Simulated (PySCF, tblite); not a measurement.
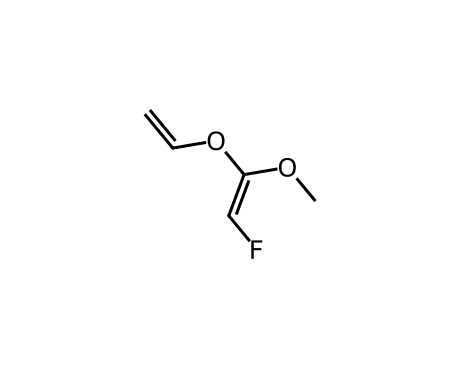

**Give its SMILES.**

C=CO/C(=C/F)OC

**What is the molecular formula?**

C5H7FO2.

**An optimisation with GFN2-xTB gave a structure of which point group?**

Cs. Other conformers may differ.

The parts below concern this one geometry. Atoms keep their numbers from picture to picture. Computed geometry: GFN2-xTB optimisation. A GFN2-xTB frequency run at this geometry shows a minimum.

**Shape**

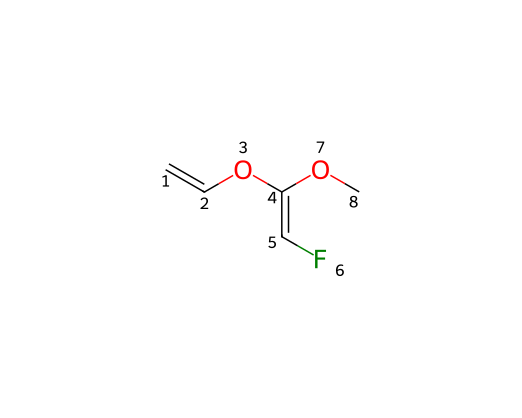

A structural formula, with wedges where it has stereocentres; small numbers name the atoms. The configuration is that of a computed structure (GFN2-xTB).

**What are the Cahn–Ingold–Prelog descriptors?**

C4=C5: E.

**Quadrupole coupling**

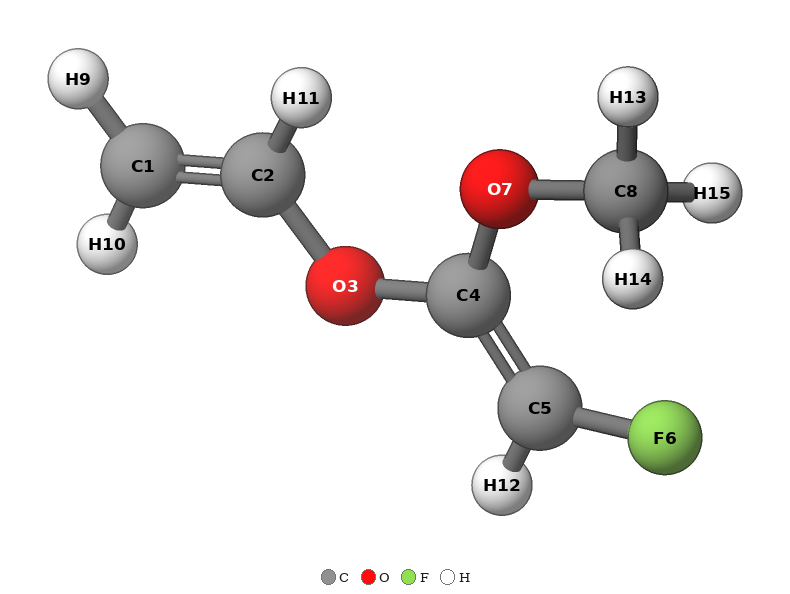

A GFN2-xTB frequency run at this geometry shows a minimum. Electric field gradients from the ground-state density, PBE0/pcSseg-1 (PySCF 2.14.0), non-relativistic apart from any core potentials.

Give the largest field-gradient component, the quadrupole coupling constant and the asymmetry for 17O at O3 (Q = −25.6 mb), 17O at O7 (Q = −25.6 mb).

| atom | V_zz (a.u.) | e²qQ/h (MHz) | η |
| --- | --- | --- | --- |
| O3 | 1.907 | −11.47 | 0.52 |
| O7 | 1.957 | −11.77 | 0.74 |

**NMR shielding**

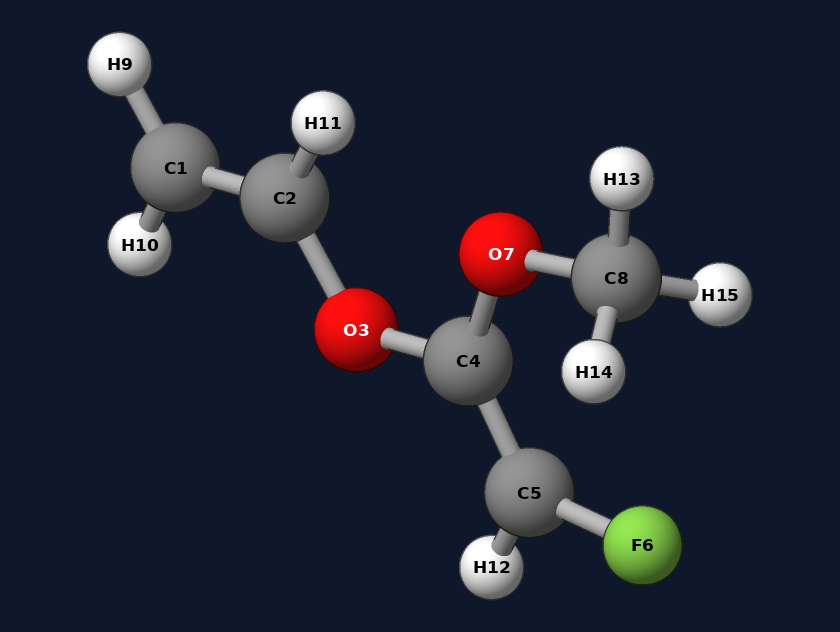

A GFN2-xTB frequency run at this geometry shows a minimum. Properties computed with GIAO PBE0/pcSseg-1 NMR shielding, non-relativistic, gas phase (PySCF 2.14.0). Principal shieldings σ11 ≤ σ22 ≤ σ33, span Ω = σ33 − σ11, skew κ = 3(σiso − σ22)/Ω.

Give the shielding tensors of the F atoms.

```json
{"atom": "F6", "σ11": "343.2", "σ22": "421.4", "σ33": "446.5", "σiso": "403.7", "Ω": "103.3", "κ": "−0.51"}
```

Shieldings and span in ppm.

**Electronic properties**

A GFN2-xTB frequency run at this geometry shows a minimum. Method: PBE0/pcSseg-1, gas phase (PySCF 2.14.0).

**What is the HOMO–LUMO gap?**

6.48 eV.

**Estimate the dipole moment.**

1.70 D.

**What is the HOMO energy (Kohn–Sham orbital)?**

−6.01 eV.

**Charges**

The questions are on ESP-fitted charges. A GFN2-xTB frequency run at this geometry shows a minimum. Method: PBE0/pcSseg-1, gas phase (PySCF 2.14.0).

Give the ESP-fitted charges atom by atom.

```csv
atom,value (e)
C1,−0.67
C2,0.23
O3,−0.29
C4,0.31
C5,−0.23
F6,−0.13
O7,−0.13
C8,−0.36
H9,0.23
H10,0.25
H11,0.09
H12,0.19
H13,0.16
H14,0.17
H15,0.18
```

Wall-clock with 15 atoms in the input: PBE0/pcSseg-1 NMR shielding in PySCF, 20 s, on one thread of Arm Neoverse V1. Time covers all that its run computed. The hosts were shared with other jobs.
